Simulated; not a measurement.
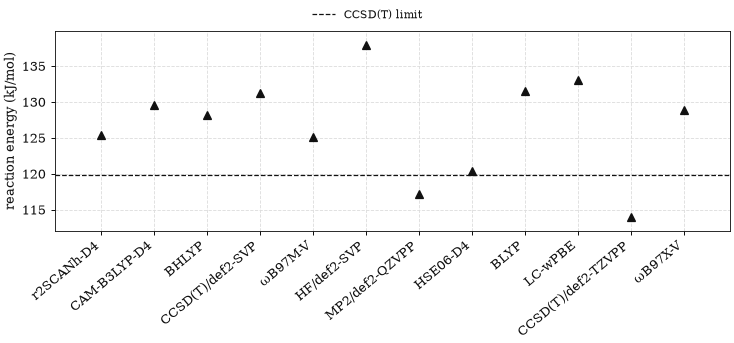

Electronic reaction energy of YCl₂F ([F][Y]([Cl])[Cl]) + NH₃ (N) → YNH₂Cl₂ ([NH2][Y]([Cl])[Cl]) + HF (F) (SMILES in brackets) at several levels (functionals in def2-TZVPP unless a basis is named), isolated molecules at PBE0-D4 triple-zeta geometries, minima by their frequencies, no zero-point or thermal terms. The line is frozen-core CCSD(T) at the basis limit (MP2 extrapolated from triple and quadruple zeta, plus CCSD(T) less MP2 in a smaller set). No dispersion term is added to BHLYP, BLYP and LC-wPBE. The distance of CCSD(T)/def2-SVP, HF/def2-SVP, MP2/def2-QZVPP and CCSD(T)/def2-TZVPP to the limit includes basis error. Core potentials past Kr. The limit lies 5.9 kJ/mol from CCSD(T)/def2-TZVPP, so the line itself is uncertain by a part of that.

Question: What do zero-point energy and temperature add?

Answer: Zero-point change −6.1 kJ/mol; at 298.15 K and 1 bar the CCSD(T) limit plus thermal terms gives an enthalpy of reaction of 114.9 and a free energy of 116.9 kJ/mol (harmonic PBE0-D4 modes, ideal gas).

Question: Give the values.

Answer:
| level | kJ/mol | less CCSD(T) limit |
| --- | --- | --- |
| r2SCANh-D4 | 125.4 | 5.5 |
| CAM-B3LYP-D4 | 129.5 | 9.6 |
| BHLYP | 128.2 | 8.3 |
| CCSD(T)/def2-SVP | 131.3 | 11.4 |
| ωB97M-V | 125.1 | 5.2 |
| HF/def2-SVP | 138.0 | 18.1 |
| MP2/def2-QZVPP | 117.2 | −2.7 |
| HSE06-D4 | 120.4 | 0.6 |
| BLYP | 131.6 | 11.7 |
| LC-wPBE | 133.0 | 13.1 |
| CCSD(T)/def2-TZVPP | 114.0 | −5.9 |
| ωB97X-V | 128.9 | 9.0 |
| CCSD(T) limit | 119.9 | 0.0 |

Known limits of this run: outer-core shells are correlated without core-valence functions, which makes the correlated values less sure.
